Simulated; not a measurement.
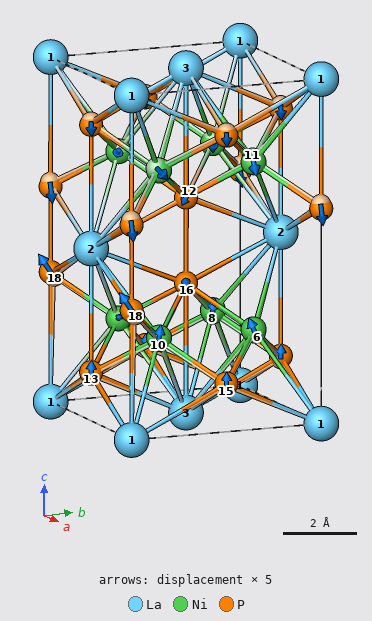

This is a relaxation of a defect cell of composition La3Ni8P8. The starting structure is drawn faded, the final one solid; blue arrows show the displacements, magnified 5 times.

The picture is a ball-and-stick view of the cell of the calculation, seen slightly off an axis.

The atoms of the start lie slightly off their symmetric places, so part of the fall in energy undoes that.

All numbers below come from DFT PBE, scalar-relativistic, plane waves, PAW; settings changed.

Input
```yaml
crystal:
  lattice:
    - [4.0101806606, 4.0101806606, 0.0]
    - [4.0101806606, -4.0101806606, 0.0]
    - [0.0, 0.0, -9.6738011338]
  atoms:
    - { symbol: La, position: [0.0, 0.0, 1.0] }
    - { symbol: La, position: [0.5, 0.0, 0.5] }
    - { symbol: La, position: [0.5, 0.5, 0.0] }
    - { symbol: Ni, position: [0.2518070588, 0.2473805998, 0.2544441494] }
    - { symbol: Ni, position: [0.2529312478, 0.7483830141, 0.7508966562] }
    - { symbol: Ni, position: [0.752610642, 0.755911759, 0.2484748504] }
    - { symbol: Ni, position: [0.752145888, 0.2382826967, 0.7505447616] }
    - { symbol: Ni, position: [0.2429706242, 0.7496098013, 0.2475263008] }
    - { symbol: Ni, position: [0.257685149, 0.2504542915, 0.7480953247] }
    - { symbol: Ni, position: [0.7494322147, 0.2494602225, 0.2474013369] }
    - { symbol: Ni, position: [0.7384684549, 0.7510296065, 0.7519172499] }
    - { symbol: P, position: [0.4971718726, 0.5076014715, 0.6297459412] }
    - { symbol: P, position: [0.5, 0.0, 0.1316934282] }
    - { symbol: P, position: [-0.0025989912, -0.0012297456, 0.6370601464] }
    - { symbol: P, position: [0.0, 0.5, 0.1316934282] }
    - { symbol: P, position: [0.4934089997, 0.5041716945, 0.3713017096] }
    - { symbol: P, position: [0.5, 0.0, 0.8683065718] }
    - { symbol: P, position: [0.0029923745, 0.0163961708, 0.3620166618] }
    - { symbol: P, position: [0.0, 0.5, 0.8683065718] }
basis:
  ecutwfc: 420
  xc_grid: 2
kpoints:
  mp_grid: { grid: [4, 4, 2], shift: [0.5, 0.5, 0.5] }
hamiltonian:
  xc: pbe
scf:
  occupations: { method: gaussian, width: 0.05 }
  lower_state_search: light
  n_extra_bands: 16
output:
  forces: true
  eigenvalues: true
relax:
  adjacent_minimum: "off"
  f_tol: 0.03
  max_steps: 40
```

Run as
```bash
dft run input.yaml --threads 8 --pin off --max-ram 14336MiB --backend cpu --events-out ev --progress --plain --runs-dir out
```

**Which element moves most?**

Phosphorus: up to 0.16 Å, against 0.11 Å for nickel.

**What did the optimiser do to the structure, and how much energy did it gain?**

After 3 geometry steps the energy has fallen by 0.220 eV per cell of the calculation. The largest force component goes from 0.73 to 0.0097 eV/Å. P18 moves most: 0.16 Å roughly along [0 −1 1]. Largest moves by element: P 0.16 Å, Ni 0.11 Å, La 0.01 Å. The lattice vectors keep their values. Some distances before and after: P14–P18 2.663 → 2.401 Å, La1–P18 3.503 → 3.638 Å, La1–P14 3.511 → 3.636 Å, Ni4–P18 2.189 → 2.309 Å.

Limits of the set-up: the periodic images lie only 5.7 Å apart, so the values are limited by the cell's size; an element that often carries a moment was run without spin polarisation.

Run time: the run behind this (19 atoms in its input) took 56 s of wall time on 8 threads of Arm Neoverse V2, with a peak memory of 1.8 GiB. The host was shared, and the program was a development build.
